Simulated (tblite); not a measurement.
**BiCl3 (bismuth trichloride): GFN2-xTB**

What is the vertical singlet–triplet gap of BiCl3 (bismuth trichloride) at GFN2-xTB? Input form: a Python script.

The results are computed with tblite 0.8.0.

8 further runs of the same task are left out: 8 set aside as unsound or not needed.

## (1) The structure to begin with

BiCl3: 4 atoms, total charge 0, spin state singlet. As SMILES, `[Cl][Bi]([Cl])[Cl]`. The shape is that of a PBE0-D4/def2-TZVP optimisation.

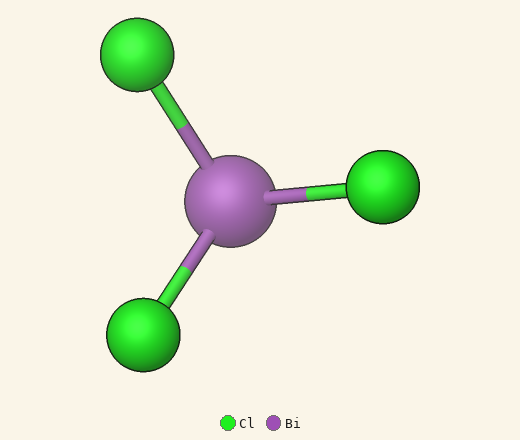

Viewed from a chosen angle; chlorine green, bismuth purple.

## (2) Energy and forces at GFN2-xTB

File script.py:

```python
# GFN2-xTB energy and gradient
import json
import numpy as np
from tblite.interface import Calculator
from tblite.interface import symbols_to_numbers

geometry = """
Cl     1.048500     0.476400     1.795200
Bi    -0.804600    -0.088800     0.338600
Cl     0.199100    -2.002000    -0.760200
Cl    -0.387500     1.554100    -1.393900
"""
lines = [l.split() for l in geometry.strip().splitlines()]
symbols = [l[0] for l in lines]
numbers = np.array(symbols_to_numbers(symbols))
positions = np.array([l[1:4] for l in lines], float) / 0.5291772

calc = Calculator("GFN2-xTB", numbers, positions, charge=0, uhf=0)
calc.set("verbosity", 0)
calc.set("accuracy", 0.1)
calc.add("spin-polarization", 1.0)
sp = calc.singlepoint()

print(f"E(total): {sp.get('energy') * 27.211386:.8f} eV")
eps = np.atleast_2d(sp.get("orbital-energies")) * 27.211386
occ = np.atleast_2d(sp.get("orbital-occupations"))
filled = occ.sum(axis=0) if eps.shape[0] == 1 else occ[0]
homo = np.nonzero(filled > 0.5)[0].max()
print("  MO   occupation   energy/eV")
for i in range(max(0, homo - 4), min(eps.shape[1], homo + 5)):
    print(f"{i + 1:4d} {filled[i]:10.4f} {eps[0, i]:12.4f}")
mu = sp.get("dipole") * 2.541746
print(f"Dipole moment: {np.linalg.norm(mu):.4f} D, components " + " ".join(f"{c:.4f}" for c in mu))
q = sp.get("charges")
g = sp.get("gradient")
print("atom     charge      dE/dx        dE/dy        dE/dz   (Eh/bohr)")
for i, s in enumerate(symbols):
    print(f"{s:<2}{i + 1:<3} {q[i]:9.4f} {g[i, 0]:12.7f} {g[i, 1]:12.7f} {g[i, 2]:12.7f}")
print(f"gradient norm {np.linalg.norm(g):.6f} Eh/bohr")
out = {k: np.asarray(sp.get(k)).tolist() for k in ("energy", "gradient", "charges", "dipole", "orbital-energies", "orbital-occupations")}
out.update(symbols=symbols, positions=(positions * 0.529177210903).tolist())
json.dump(out, open("results.json", "w"))
```

Command:

```sh
python script.py
```

Output:

```text
E(total): -438.68184285 eV
  MO   occupation   energy/eV
   9     1.0000     -12.2963
  10     1.0000     -12.2138
  11     1.0000     -12.2128
  12     1.0000     -12.2127
  13     1.0000     -12.0251
  14     0.0000      -6.4705
  15     0.0000      -5.9753
  16     0.0000      -5.9744
  17     0.0000       0.0738
Dipole moment: 4.9732 D, components -4.5696 -0.4116 1.9188
atom     charge      dE/dx        dE/dy        dE/dz   (Eh/bohr)
Cl1     -0.2935   -0.0101543   -0.0025388   -0.0048451
Bi2      0.8805    0.0211480    0.0019193   -0.0088881
Cl3     -0.2935   -0.0066906    0.0075654    0.0055682
Cl4     -0.2935   -0.0043031   -0.0069459    0.0081651
gradient norm 0.030486 Eh/bohr
```

Wall time 0.2 s (1 thread of Intel Xeon at 2.70GHz, shared host).

## (3) The triplet

File script.py:

```python
import json
import numpy as np
from tblite.interface import Calculator

symbols = ["Cl", "Bi", "Cl", "Cl"]
numbers = np.array([17, 83, 17, 17])
positions = np.array([  # bohr
    [1.981378, 0.900266, 3.392436],
    [-1.520474, -0.167808, 0.639861],
    [0.376244, -3.783232, -1.436570],
    [-0.732269, 2.936823, -2.634089],
])

xtb = Calculator("GFN2-xTB", numbers, positions, charge=0, uhf=2)
xtb.set("verbosity", 0)
xtb.set("accuracy", 0.1)
xtb.add("spin-polarization", 1.0)
wfn = xtb.singlepoint()

print(f"total energy: {wfn.get('energy') * 27.211386:.8f} eV")
eps = np.atleast_2d(wfn.get("orbital-energies")) * 27.211386
occ = np.atleast_2d(wfn.get("orbital-occupations"))
filled = occ.sum(axis=0) if eps.shape[0] == 1 else occ[0]
homo = np.nonzero(filled > 0.5)[0].max()
print(f"HOMO {eps[0, homo]:.4f} eV")
if homo + 1 < eps.shape[1]:
    print(f"LUMO {eps[0, homo + 1]:.4f} eV, gap {eps[0, homo + 1] - eps[0, homo]:.4f} eV")
mu = wfn.get("dipole") * 2.541746
print(f"|mu|: {np.linalg.norm(mu):.4f} D, components " + " ".join(f"{c:.4f}" for c in mu))
q = wfn.get("charges")
g = wfn.get("gradient")
print("atom     charge      dE/dx        dE/dy        dE/dz   (Eh/bohr)")
for i, s in enumerate(symbols):
    print(f"{s:<2}{i + 1:<3} {q[i]:9.4f} {g[i, 0]:12.7f} {g[i, 1]:12.7f} {g[i, 2]:12.7f}")
print(f"gradient norm {np.linalg.norm(g):.6f} Eh/bohr")
out = {k: np.asarray(wfn.get(k)).tolist() for k in ("energy", "gradient", "charges", "dipole", "orbital-energies", "orbital-occupations")}
out.update(symbols=symbols, positions=(positions * 0.529177210903).tolist())
json.dump(out, open("results.json", "w"))
```

Command:

```sh
python script.py
```

Output:

```text
total energy: -432.92592941 eV
HOMO -6.0296 eV
LUMO -5.9374 eV, gap 0.0922 eV
|mu|: 4.2743 D, components -3.9280 -0.3530 1.6481
atom     charge      dE/dx        dE/dy        dE/dz   (Eh/bohr)
Cl1     -0.2183   -0.0463476   -0.0183849   -0.0602869
Bi2      0.6550    0.0574142    0.0048410   -0.0238129
Cl3     -0.2183   -0.0160372    0.0700188    0.0309234
Cl4     -0.2184    0.0049707   -0.0564749    0.0531764
gradient norm 0.148881 Eh/bohr
```

Wall time 0.15 s (1 thread of Intel Xeon at 2.70GHz, shared host).

## (4) Summary of results

Level: GFN2-xTB.

| quantity | value |
| --- | --- |
| singlet: total energy | -16.12126 Eh |
| singlet: dipole moment | 4.97 D |
| singlet: HOMO energy | -12.03 eV |
| singlet: LUMO energy | -6.47 eV |
| singlet: HOMO–LUMO gap | 5.55 eV |
| singlet: largest force on an atom | 1.184 eV/Å |
| triplet: total energy | -15.90973 Eh |
| triplet: dipole moment | 4.27 D |
| triplet: HOMO energy (as the program lists it) | -6.03 eV |
| triplet: LUMO energy (as the program lists it) | -5.94 eV |
| triplet: largest force on an atom | 4.023 eV/Å |
| vertical energy of the triplet above the singlet | 5.756 eV |

At this shape the triplet lies 5.76 eV (555 kJ/mol) above the singlet. The largest force (singlet) is 1.18 eV/Å: the shape isn't a stationary point for this species at this level.
